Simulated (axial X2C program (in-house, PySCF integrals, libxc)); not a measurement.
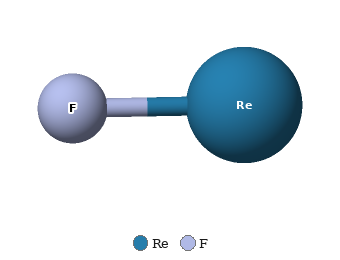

The molecule at the reference distance of 1.812 Å.

**Relativistic diatomic calculation, with input and output: ReF⁺**

ReF⁺, single determinant with Ω = 3/2 (not the lowest found). Computed at this level: PBE0, two-component X2C with atomic mean-field Coulomb and Gaunt terms, Re dyall-cv3z, F dyall-av3z (cores contracted) (axial X2C program (in-house, PySCF integrals, libxc)).

## The input
```
{"zs": [75, 9], "q": 1, "bas": ["dyall-cv3z", "dyall-av3z"], "levels": ["PBE0", "HF", "TPSS"], "cc": true, "r0": 1.95, "thr": -2.0, "nmax": 90, "npts": 10, "nst": 2, "ntry": 6}
```

The line is the task of a batch: nuclear charges, charge, bases, the levels to run, a first guess of the distance and further settings. This report covers PBE0 with spin-orbit coupling. The log is that of the reference distance 1.812 Å, started from orbitals converged before.

Launched within a batch (the task file carries these settings):
```bash
python <driver script> task.json out
```

## The program's output
```
two-component X2C + atomic mean field  PBE0
basis functions 239  fitting functions 1166  grid points 5078
iter        total energy     max residual
   1     -16792.414282166     6.81e-06
   2     -16792.414282173     4.96e-06
   3     -16792.414282175     3.44e-06
converged
one-electron -23389.81459154  Coulomb 6761.57331138  exact exchange -85.26640919  xc functional -261.33623639  nuclear repulsion 197.12727228  atomic mean-field constant -14.69762871
```

## The points of the curve

```
R (Å)    E (hartree)  dipole (D; origin at the first atom, positive when the second is positive)  highest filled (eV)  lowest empty (eV)
1.649  −16792.393420                                                                       −1.20               −12.82             −10.77
1.703  −16792.406688                                                                       −1.50               −13.03             −10.97
1.758  −16792.413070                                                                       −1.78               −13.21             −11.15
1.812  −16792.414282                                                                       −2.04               −13.37             −11.33
1.875  −16792.410902                                                                       −2.32               −13.54             −11.52
1.939  −16792.403875                                                                       −2.58               −13.68             −11.70
2.020  −16792.391357                                                                       −2.87               −13.84             −11.91
2.120  −16792.373148                                                                       −3.16               −13.99             −12.16
```

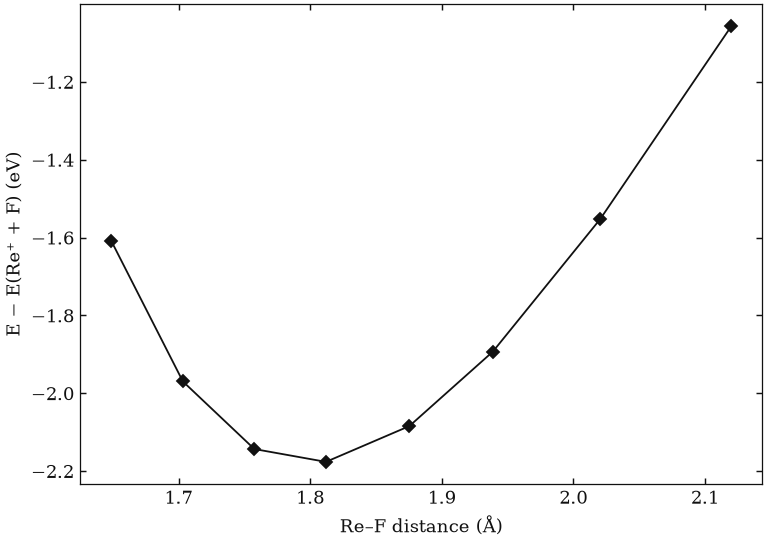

Energy at 8 bond lengths, for one set of occupations held fixed; the line joins the points. A polynomial of degree 6 through 8 points gives rₑ = 1.800 Å, ωₑ = 771.9 cm⁻¹, ωₑxₑ = 3.1 cm⁻¹ and Bₑ = 0.3019 cm⁻¹. The minimum lies 2.18 eV below Re⁺ + F, each computed as one determinant at the same level.

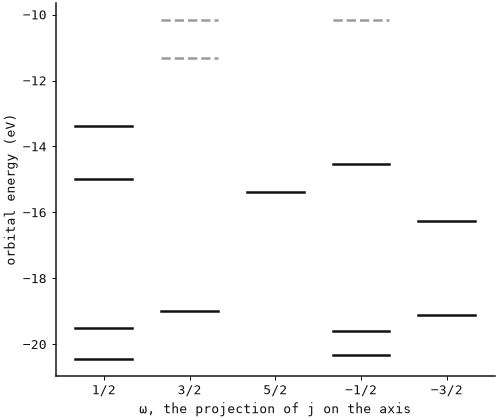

Orbital energies near the frontier at 1.81 Å, filled (solid) and empty (dashed). The highest filled spinor (1/2; 74 % Re d, 11 % F p) lies at −13.37 eV, the lowest empty one (3/2; 80 % Re d, 11 % F p) at −11.33 eV.

## Key numbers

| quantity | value |
| --- | --- |
| outcome | converged |
| bond length rₑ | 1.800 Å |
| ωₑ | 771.9 cm⁻¹ |
| energy at the minimum | −16792.41439 hartree |
| depth below the fragments | 2.18 eV |
| hardware | 1 thread of Arm Neoverse V2, 24 GiB of memory available, shared host |
| wall time | 9.7 s |

## Notes

To bear in mind: 8 of the 10 points asked for were kept.
